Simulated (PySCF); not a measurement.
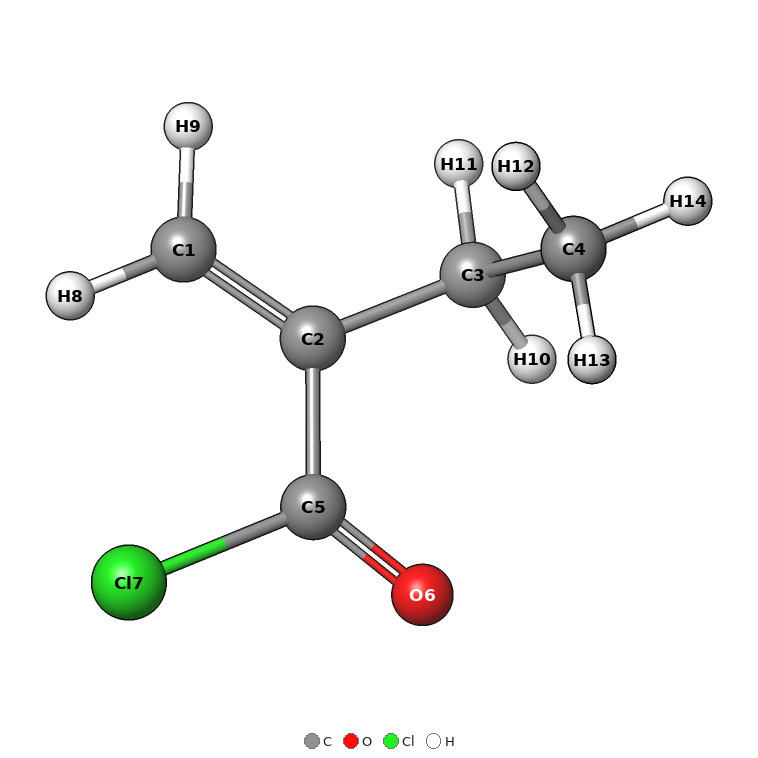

The geometry was computed by an optimisation with GFN2-xTB. No frequency run is at hand to confirm it as a minimum. Electric field gradients from the ground-state density, B3LYP/pcJ-1 (PySCF 2.14.0), non-relativistic apart from any core potentials.

Give the largest field-gradient component, the quadrupole coupling constant and the asymmetry for 17O at O6 (Q = −25.6 mb), 35Cl at Cl7 (Q = −81.7 mb), 2H at H8 (Q = 2.86 mb), 2H at H9 (Q = 2.86 mb).

```csv
atom,V_zz (a.u.),e²qQ/h (MHz),η
O6,−1.617,9.73,0.44
Cl7,3.259,−62.6,0.27
H8,0.317,0.213,0.05
H9,0.321,0.216,0.04
```

The B3LYP/pcJ-1 indirect spin-spin coupling run behind this (14 atoms in its input) took 49 s on one thread of Arm Neoverse V1, with a peak memory of 1 GiB. The host was shared with other jobs, which can slow a run.
